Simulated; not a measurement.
# (ZnS)1(ZnSe)3 [0001] superlattice, started as wurtzite: phonon inputs changed

Wanted: the effect of changed and faulty phonon settings on (ZnS)1(ZnSe)3 [0001] superlattice, started as wurtzite.

Method: DFT LDA, scalar-relativistic, plane waves, PAW.

The structure was built from a prototype and need not be the compound's stable phase.

### 1. Starting point

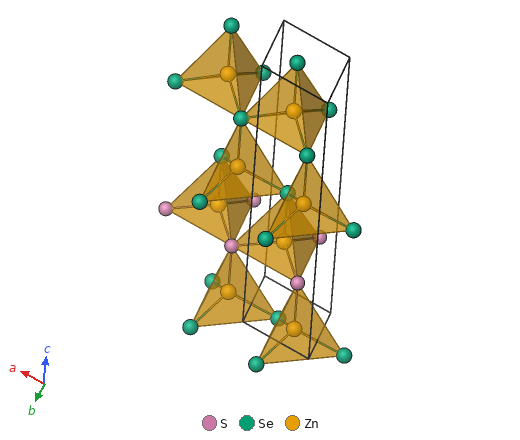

Start, viewed from a free direction; sulfur pink, selenium teal, zinc orange. 2×1×1 cells are drawn. Some periodic images of atoms are drawn too.

### 2. Zone-centre response

The cell comes from relaxations at this level that are not shown. The zone centre is the only wavevector solved here; it holds the modes that light can see, as far as symmetry allows. The response to a homogeneous field gives the Born charges and the dielectric tensor, and its change with displacement the Raman tensors.

Input file input.yaml:

```yaml
crystal:
  lattice:
    - [3.8805206066, 0.0, 0.0]
    - [-1.9402603033, 3.3606294252, 0.0]
    - [0.0, 0.0, 12.7667646843]
  atoms:
    - { symbol: S, position: [0.3333333333, 0.6666666667, 0.1883523312] }
    - { symbol: Se, position: [0.6666666667, 0.3333333333, 0.4318404075] }
    - { symbol: Se, position: [0.3333333333, 0.6666666667, 0.6867349509] }
    - { symbol: Se, position: [0.6666666667, 0.3333333333, 0.9415529962] }
    - { symbol: Zn, position: [0.3333333333, 0.6666666667, 0.0083891518] }
    - { symbol: Zn, position: [0.6666666667, 0.3333333333, 0.2422917072] }
    - { symbol: Zn, position: [0.3333333333, 0.6666666667, 0.4979874219] }
    - { symbol: Zn, position: [0.6666666667, 0.3333333333, 0.7528510335] }
kpoints:
  mp_grid: { grid: [9, 9, 2] }
hamiltonian:
  xc: lda
scf:
  occupations: { method: fixed }
output:
  eigenvalues: true
phonons:
  method: dfpt
  dielectric: true
  rigid_motions: translations
  raman: true
```

The run is started by

```
> dft run input.yaml --threads 8 --pin off --max-ram 14336MiB --backend cpu --events-out ev --progress --plain --runs-dir out
```

Numbers of over 12 decimals in the logs are rounded to 6 here.

What it wrote:

```text
Engine: dft, x86_64-unknown-linux-gnu
Pseudopotentials: kind: paw
Pseudopotential: S, paw, valence charge 6, recommended cutoff 420 eV (normal), S.paw
Pseudopotential: Se, paw, valence charge 16, recommended cutoff 420 eV (normal), Se.paw
Pseudopotential: Zn, paw, valence charge 12, recommended cutoff 420 eV (normal), Zn.paw
Functional definition: SPW92
  exchange = slater_x
  correlation = pw_c
Crystal: 8 atoms, lattice volume = 166.491 Å³
Basis set: ecut = 420 eV, 3283 PW (Γ), exchange–correlation on 54×54×180 points (8 copies of the dense FFT grid, shifted against one another)
Bands: 62, of which v1, the nominal top of the filled ones, is band 51 counted from 1 (50 counted from 0)
Symmetry: 6 space group operations
k-points: 50 of 162 (irreducible under 2 space group operations, time reversal used)
Non-local potential: S, projectors of the file, l = 0: 2, l = 1: 2, l = 2: 2
Non-local potential: Se, projectors of the file, l = 0: 2, l = 1: 2, l = 2: 3, l = 3: 1
Non-local potential: Zn, projectors of the file, l = 0: 2, l = 1: 2, l = 2: 3, l = 3: 1
PAW form: soft (Blöchl's): semilocal exchange-correlation on the pseudo side does not see the compensation charge
PAW frozen core: S, regenerated for the run's functional, and the local potential with it (the file was generated under x = pbe(κ = 0.804, μ = 0.219515), c = pbe(β = 0.066725))
PAW frozen core: Se, regenerated for the run's functional, and the local potential with it (the file was generated under x = pbe(κ = 0.804, μ = 0.219515), c = pbe(β = 0.066725))
PAW frozen core: Zn, regenerated for the run's functional, and the local potential with it (the file was generated under x = pbe(κ = 0.804, μ = 0.219515), c = pbe(β = 0.066725))
PAW one-centre angular grid: S, 110 points (default); XC on 64 Gauss nodes
PAW one-centre angular grid: Se, 590 points (default); XC on 64 Gauss nodes
PAW one-centre angular grid: Zn, 590 points (default); XC on 64 Gauss nodes
Initial density: superposition of atomic densities (neutral atoms: chi_scale 0, normalization atom), corrected by the library's trained network
Initial wavefunctions: pseudopotential atomic-orbital guess
Functional: x = slater, c = lda
SCF iter   1: F=—  HF=-30009.895913 eV  |F-HF|=—  |Δ(HF+E_count)|=         —  Δρ=5.80e-3  dr2=3.89e-2  ethr=1.77e-3  ⟨swp⟩=4.9  Hψ=10707  notcnv=0  defer=432
preconditioner: auto → Resta (q_TF=auto, 2.514 Å⁻¹)  ε∞=5.8  [insulator: Δε(μ)=1.338 eV  Ē_g=11.192 eV  n_scr=52 (ndim 8)  ℏωp=24.4 eV  f_vac=0.077  ε∞_Penn≈5.8]
SCF iter   2: F=—  HF=-30009.885602 eV  |F-HF|=—  |Δ(HF+E_count)|=   1.03e-2  Δρ=2.59e-3  dr2=1.01e-2  ethr=3.81e-5  ⟨swp⟩=2.0  Hψ=5300  notcnv=0  defer=450
SCF iter   3: F=—  HF=-30009.883926 eV  |F-HF|=—  |Δ(HF+E_count)|=   1.68e-3  Δρ=1.85e-3  dr2=2.74e-3  ethr=9.92e-6  ⟨swp⟩=2.0  Hψ=4523  notcnv=0  defer=450
SCF iter   4: F=—  HF=-30009.882768 eV  |F-HF|=—  |Δ(HF+E_count)|=   1.16e-3  Δρ=3.59e-4  dr2=1.77e-4  ethr=2.69e-6  ⟨swp⟩=2.0  Hψ=4519  notcnv=0  defer=450
SCF iter   5: F=—  HF=-30009.882767 eV  |F-HF|=—  |Δ(HF+E_count)|=   1.53e-6  Δρ=8.24e-5  dr2=1.41e-5  ethr=1.73e-7  ⟨swp⟩=2.6  Hψ=5090  notcnv=0  defer=281
SCF iter   6: F=—  HF=-30009.882773 eV  |F-HF|=—  |Δ(HF+E_count)|=   6.07e-6  Δρ=3.18e-5  dr2=1.90e-6  ethr=1.38e-8  ⟨swp⟩=2.6  Hψ=5470  notcnv=0  defer=281
SCF iter   7: F=—  HF=-30009.882775 eV  |F-HF|=—  |Δ(HF+E_count)|=   1.86e-6  Δρ=2.94e-5  dr2=8.90e-7  ethr=1.86e-9  ⟨swp⟩=2.0  Hψ=5319  notcnv=0  defer=281
SCF iter   8: F=—  HF=-30009.882774 eV  |F-HF|=—  |Δ(HF+E_count)|=   5.27e-7  Δρ=6.56e-6  dr2=5.61e-8  ethr=8.73e-10  ⟨swp⟩=2.0  Hψ=4419  notcnv=0  defer=281
SCF iter   9: F=—  HF=-30009.882774 eV  |F-HF|=—  |Δ(HF+E_count)|=   1.48e-8  Δρ=1.90e-6  dr2=6.20e-9  ethr=5.50e-11  ⟨swp⟩=2.0  Hψ=5319  notcnv=0  defer=281
SCF iter  10: F=—  HF=-30009.882774 eV  |F-HF|=—  |Δ(HF+E_count)|=  2.91e-10  Δρ=5.84e-7  dr2=6.40e-10  ethr=6.08e-12  ⟨swp⟩=2.0  Hψ=5319  notcnv=0  defer=281
SCF iter  11: F=—  HF=-30009.882774 eV  |F-HF|=—  |Δ(HF+E_count)|=  2.18e-10  Δρ=2.55e-7  dr2=1.11e-10  ethr=1.00e-12  ⟨swp⟩=13.8  Hψ=22063  notcnv=0
SCF iter  12: F=—  HF=-30009.882774 eV  |F-HF|=—  |Δ(HF+E_count)|=  5.82e-11  Δρ=2.53e-7  dr2=6.29e-11  ethr=1.00e-12  ⟨swp⟩=6.7  Hψ=16524  notcnv=0
SCF iter  13: F=-30009.882774 eV  HF=-30009.882774 eV  |F-HF|=0.00e0  |Δ(HF+E_count)|=  5.09e-11  Δρ=6.69e-8  dr2=5.55e-12  ethr=1.00e-12  ⟨swp⟩=6.1  Hψ=15743  notcnv=0
SCF 1 converged in 13 iterations: F = -30009.882774 eV  dr2 = 5.55e-12
  greatest PAW one-centre occupation: 1.000 electrons in one spin orbital (limit 2), on the Se atom at site 2 (counted from 0), in its partial waves of l = 2
NSCF: frozen V_eff on 4 k-points
DFPT response loops at Γ: preconditioner auto → Resta (q_TF=auto, 2.514 Å⁻¹)  ε∞=6.6 (no band partly filled); β = 1.00, the filter's whole step (`scf.mixing.beta` (0.50) is not read by the response loops at its default; to damp them type it under 1.00, their step now; it binds the ground state too); Broyden in place of MSR1
── the response to a field inside a basis, on 12×12×4 k-points: an SCF that follows is theirs, and a resumed run solves both again ──
Bands: 52, of which v1, the nominal top of the filled ones, is band 51 counted from 1 (50 counted from 0)
k-points: 156
Initial density: handed on by an earlier stage of this run
Initial wavefunctions: pseudopotential atomic-orbital guess (no wavefunctions were taken with the density)
Eigensolver: Dense (156 Hₖ)
SCF iter   1: F=—  HF=-30009.601185 eV  |F-HF|=—  |Δ(HF+E_count)|=         —  Δρ=6.32e-4  dr2=2.52e-4  ethr=1.00e-1
preconditioner: auto → Resta (q_TF=auto, 2.514 Å⁻¹)  ε∞=8.1  [insulator: Δε(μ)=1.418 eV  Ē_g=9.196 eV  n_scr=52 (ndim 8)  ℏωp=24.4 eV  f_vac=0.069  ε∞_Penn≈8.1]
SCF iter   2: F=—  HF=-30009.601091 eV  |F-HF|=—  |Δ(HF+E_count)|=   9.42e-5  Δρ=3.36e-4  dr2=9.88e-5  ethr=2.48e-7
SCF iter   3: F=—  HF=-30009.601079 eV  |F-HF|=—  |Δ(HF+E_count)|=   1.12e-5  Δρ=1.80e-4  dr2=2.86e-5  ethr=9.69e-8
SCF iter   4: F=—  HF=-30009.601080 eV  |F-HF|=—  |Δ(HF+E_count)|=   3.43e-7  Δρ=3.66e-5  dr2=2.73e-6  ethr=2.80e-8
SCF iter   5: F=—  HF=-30009.601079 eV  |F-HF|=—  |Δ(HF+E_count)|=   3.68e-7  Δρ=1.51e-5  dr2=4.50e-7  ethr=2.67e-9
SCF iter   6: F=—  HF=-30009.601079 eV  |F-HF|=—  |Δ(HF+E_count)|=   1.70e-8  Δρ=9.48e-6  dr2=9.92e-8  ethr=4.41e-10
SCF iter   7: F=—  HF=-30009.601079 eV  |F-HF|=—  |Δ(HF+E_count)|=   2.78e-8  Δρ=2.73e-6  dr2=1.09e-8  ethr=9.73e-11
SCF iter   8: F=—  HF=-30009.601079 eV  |F-HF|=—  |Δ(HF+E_count)|=   2.35e-9  Δρ=8.49e-7  dr2=1.63e-9  ethr=1.07e-11
SCF iter   9: F=—  HF=-30009.601079 eV  |F-HF|=—  |Δ(HF+E_count)|=   1.20e-9  Δρ=3.28e-7  dr2=1.93e-10  ethr=1.60e-12
SCF iter  10: F=—  HF=-30009.601079 eV  |F-HF|=—  |Δ(HF+E_count)|=  9.46e-11  Δρ=3.37e-7  dr2=1.15e-10  ethr=1.00e-12
SCF iter  11: F=-30009.601079 eV  HF=-30009.601079 eV  |F-HF|=7.28e-12  |Δ(HF+E_count)|=  7.28e-11  Δρ=5.43e-8  dr2=6.70e-12  ethr=1.00e-12
SCF 1 converged in 11 iterations: F = -30009.601079 eV  dr2 = 6.70e-12
  greatest PAW one-centre occupation: 1.000 electrons in one spin orbital (limit 2), on the Se atom at site 1 (counted from 0), in its partial waves of l = 2
DFPT response loops at Γ: preconditioner auto → Resta (q_TF=auto, 2.514 Å⁻¹)  ε∞=6.5 (no band partly filled); β = 1.00, the filter's whole step (`scf.mixing.beta` (0.50) is not read by the response loops at its default; to damp them type it under 1.00, their step now; it binds the ground state too); Broyden in place of MSR1
DFPT response loops at Γ: mixed as the last ones told, above
WARN: field response: ε∞ stands inside a basis, on 12×12×4 points; the force constants stand on the 9×9×2 k-mesh, whose period is 9.05 times the interband length at k = (0.0000, 0.0000, 0.0000), direct gap 1.357 eV, under 14: take them and everything formed from them as unconverged, and compare with a denser kpoints.mp_grid
SCF converged after 13 iterations
Free energy (F): -30009.882774 eV
Harris-Foulkes:  -30009.882774 eV  (|F-HF|=0.00e0)
Internal energy: -30009.882774 eV  (E = F + TS)
E sigma→0 (E₀):  -30009.882774 eV
Fermi energy:    7.143755 eV
--- Per-component energies (eV) ---
  E_band       = -1124.168534
  E_kinetic    = 996.628330
  E_local      = -15685.005443  (includes V_loc(G=0)·N_el)
  E_nonlocal   = 728.074417
  E_hartree    = 7195.906662
  E_xc         = -951.915986
  E_vxc        = -600.944074  (∫ρ·V_xc dr)
  E_paw        = -13073.532237  (= ΣΔE_a)
  E_vpaw       = -954.731710  (= ΣTr[D̂ρ^β])
  E_aug_tail   = -0.003214  (compensation charges beyond the density's cutoff)
  E_ewald      = -9233.069153
  E_core_change = 13.033850  (= ΣΔE_core)
  E_smearing   = -0.000000  (= −TS)
  E_closure    = 0.000000  (closes the sum)
  Σ components = -30009.882774   (vs F -30009.882774, Δ=0.00e0)
--- Band table (eV; the first three rows and the last of 50) ---
  k-point 0: bands = [... 47 lower, 6.7180, 6.9029, 7.1438, 7.1438, 8.5007, 9.4162, 9.9463, 10.1231, ... 7 higher]
  k-point 1: bands = [... 47 lower, 6.8689, 6.8689, 7.0723, 7.0723, 9.2737, 9.6564, 9.7631, 9.8029, ... 7 higher]
  k-point 2: bands = [... 47 lower, 6.2903, 6.5349, 6.7901, 7.0161, 9.2890, 10.0783, 10.5984, 10.7710, ... 7 higher]
  k-point 49: bands = [... 47 lower, 5.1121, 5.2829, 5.7142, 5.8811, 10.8438, 10.9030, 11.5583, 11.7481, ... 7 higher]
--- Phonons (Γ-DFPT): 16 representative perturbations + reference, on 50 of 162 k-points (Σ response iterations 65) ---
  k mesh reduced under 2 symmetry operations, with k and −k counted as one. Each operation leaves every solved perturbation unchanged. A smaller set is not considered because the run solves the response to a homogeneous field
  ASR residual: 8.600e-5 → 0.000e0 eV/Å²; symmetrization residual: 4.180e-5 eV/Å²
  ASR residual per site (eV/Å²): 5.53e-5 2.94e-5 3.54e-5 8.60e-5 8.15e-5 3.95e-5 1.84e-5 2.72e-5
  Γ frequencies (cm⁻¹): 0.00 0.00 0.00 44.18 44.18 46.56 46.56 59.35 59.35 119.60 128.38 184.30 219.15 221.75 221.75 223.29 223.29 225.49 225.49 233.41 245.52 265.14 265.14 323.91
  ε∞ (high-frequency dielectric tensor):
        6.986993     0.000000    -0.000000
        0.000000     6.986993    -0.000000
       -0.000000    -0.000000     7.097492
  ε⁰ (static dielectric tensor: ions relaxed, cell fixed):
        9.412582    -0.000000     0.000000
       -0.000000     9.412582    -0.000000
        0.000000    -0.000000     9.907556
  ε⁰ − ε∞ (ionic part):
        2.425589    -0.000000     0.000000
       -0.000000     2.425589    -0.000000
        0.000000    -0.000000     2.810064
  softest optical mode at Γ: 44.18 cm⁻¹; the repairs (sum rule, projections) moved no ω² at Γ by more than (3.00 cm⁻¹)²
  Born effective charges Z* (e; rows j = field, columns β = displacement):
    site 0:
        -1.99294    0.00000    0.00000
        -0.00000   -1.99294    0.00000
         0.00000    0.00000   -2.21284
    site 1:
        -1.83263    0.00000    0.00000
         0.00000   -1.83263   -0.00000
         0.00000   -0.00000   -1.94500
    site 2:
        -1.84190    0.00000   -0.00000
        -0.00000   -1.84190    0.00000
        -0.00000    0.00000   -1.91968
    site 3:
        -1.83470    0.00000    0.00000
         0.00000   -1.83470   -0.00000
         0.00000   -0.00000   -1.94579
    site 4:
         1.89107   -0.00000    0.00000
         0.00000    1.89107    0.00000
         0.00000    0.00000    1.97623
    site 5:
         1.91624    0.00000   -0.00000
         0.00000    1.91624   -0.00000
         0.00000   -0.00000    2.18185
    site 6:
         1.84385    0.00000   -0.00000
         0.00000    1.84385    0.00000
         0.00000    0.00000    1.92948
    site 7:
         1.85101    0.00000    0.00000
         0.00000    1.85101   -0.00000
         0.00000   -0.00000    1.93576
  Z* charge neutrality: 2.751e-2 e pre-enforcement
  solved inside a basis spanned on kpoints, on 12×12×4 k-points transformed towards the longest dipole: ε∞ is read to err by 4.9e-2, Z* by 2.8e-2 e (field_mesh: kpoints solves on kpoints); Z* is corrected for what the basis lacks
  Raman tensors (in the event stream and the table raman_tensors.tsv): an entry may err by 1.7e0 Å², one of the second-order susceptibility by 1.6e1 pm/V (basis, points and sum rule); their sum over the sites missed zero by 1.826e-2 Å² ahead of its enforcement
  optical modes at Γ without the LO–TO term, one row a degenerate level:
      ω (cm⁻¹)  modes    IR ((D/Å)²/amu)  static Raman (Å⁴/amu)  depolarisation
         44.18      2             0.0002                 0.0512           0.750
         46.56      2             0.0001                 0.0786           0.750
         59.35      2             0.0016                 0.0610           0.750
        119.60      1             0.0241                 4.7253           0.012
        128.38      1             0.0197                 0.1392           0.041
        184.30      1             0.0002                 6.6649           0.009
        219.15      1             6.8604                 1.3593           0.130
        221.75      2             1.2775                 0.0448           0.750
        223.29      2             0.0000                 0.0457           0.750
        225.49      2            11.6901                 0.3385           0.750
        233.41      1             2.2719                 0.8131           0.000
        245.52      1             0.0274                10.4553           0.008
        265.14      2             8.5909                 4.6027           0.750
        323.91      1             3.3017                 4.5893           0.274
  optical modes at Γ + LO–TO along q̂ = [1.0000, 0.0000, 0.0000]:
      ω (cm⁻¹)  modes    IR ((D/Å)²/amu)  static Raman (Å⁴/amu)  depolarisation
         44.18      1             0.0001                 0.0256           0.750
         44.18      1             0.0000                 0.0250           0.750
         46.56      1             0.0000                 0.0393           0.750
         46.56      1             0.0000                 0.0395           0.750
         59.35      1             0.0008                 0.0305           0.750
         59.35      1             0.0004                 0.0280           0.750
        119.60      1             0.0241                 4.7253           0.012
        128.38      1             0.0197                 0.1392           0.041
        184.30      1             0.0002                 6.6649           0.009
        219.15      1             6.8604                 1.3593           0.130
        221.75      1             0.6388                 0.0224           0.750
        222.06      1             0.0085                 0.0879           0.750
        223.29      1             0.0000                 0.0228           0.750
        223.29      1             0.0000                 0.0226           0.750
        225.49      1             5.8450                 0.1693           0.750
        233.41      1             2.2719                 0.8131           0.000
        240.76      1             1.9595                 1.0508           0.750
        245.52      1             0.0274                10.4553           0.008
        265.14      1             4.2955                 2.3013           0.750
        287.76      1             8.8117                 2.2498           0.750
        323.91      1             3.3017                 4.5893           0.274
  optical modes at Γ + LO–TO along q̂ = [0.0000, 1.0000, 0.0000]:
      ω (cm⁻¹)  modes    IR ((D/Å)²/amu)  static Raman (Å⁴/amu)  depolarisation
         44.18      1             0.0001                 0.0256           0.750
         44.18      1             0.0000                 0.0250           0.750
         46.56      1             0.0000                 0.0393           0.750
         46.56      1             0.0000                 0.0395           0.750
         59.35      1             0.0008                 0.0305           0.750
         59.35      1             0.0004                 0.0280           0.750
        119.60      1             0.0241                 4.7253           0.012
        128.38      1             0.0197                 0.1392           0.041
        184.30      1             0.0002                 6.6649           0.009
        219.15      1             6.8604                 1.3593           0.130
        221.75      1             0.6388                 0.0224           0.750
        222.06      1             0.0085                 0.0879           0.750
        223.29      1             0.0000                 0.0228           0.750
        223.29      1             0.0000                 0.0226           0.750
        225.49      1             5.8450                 0.1693           0.750
        233.41      1             2.2719                 0.8131           0.000
        240.76      1             1.9595                 1.0508           0.750
        245.52      1             0.0274                10.4553           0.008
        265.14      1             4.2955                 2.3013           0.750
        287.76      1             8.8117                 2.2498           0.750
        323.91      1             3.3017                 4.5893           0.274
  optical modes at Γ + LO–TO along q̂ = [0.0000, 0.0000, 1.0000]:
      ω (cm⁻¹)  modes    IR ((D/Å)²/amu)  static Raman (Å⁴/amu)  depolarisation
         44.18      2             0.0002                 0.0512           0.750
         46.56      2             0.0001                 0.0786           0.750
         59.35      2             0.0016                 0.0610           0.750
        119.72      1             0.0100                 4.9975           0.022
        128.47      1             0.0082                 0.1531           0.206
        184.30      1             0.0000                 6.6793           0.009
        221.75      2             1.2775                 0.0448           0.750
        223.29      2             0.0000                 0.0457           0.750
        225.49      2            11.6901                 0.3385           0.750
        228.55      1             0.3655                 4.4362           0.212
        245.36      1             0.0733                11.3260           0.033
        254.55      1             6.2438                19.1631           0.741
        265.14      2             8.5909                 4.6027           0.750
        336.15      1             5.8047                11.1840           0.218
```

Run time: 16 min. Hardware: 8 threads of Intel Xeon 6975P-C (Granite Rapids), shared host; peak memory 5.9 GiB.

Numbers from this step:

```
gap on the k-mesh                                       : 1.357 eV
volume per atom                                         : 20.81 Å³
sum-rule residual before enforcement                    : 8.60e-5 eV/Å²
miss of the charge sum rule                             : 0.02751 e
estimated error of the dielectric tensor                : 0.04945
estimated error of the Born charges                     : 0.02793 e
point group                                             : 3m
highest optical mode at the zone centre (no LO-TO term) : 323.9 cm⁻¹
lowest optical zone-centre mode                         : 44.18 cm⁻¹
mean high-frequency dielectric constant                 : 7.024
largest Born charge (third of the trace)                : -2.066 e
mean static dielectric constant                         : 9.578
top of the zone-centre spectrum with the field          : 336.1 cm⁻¹
```

(Continued in part 2 of 2.)

[Logs are printed without paths, hosts, clocks, repeated set-up lines and the standing remarks that a program may print on its own settings, such as how far it seeks lower states.]

[Hosts, paths, dates, database ids (printed as entryN), source tags and the programs' standing remarks are cut or masked in the printed files.]
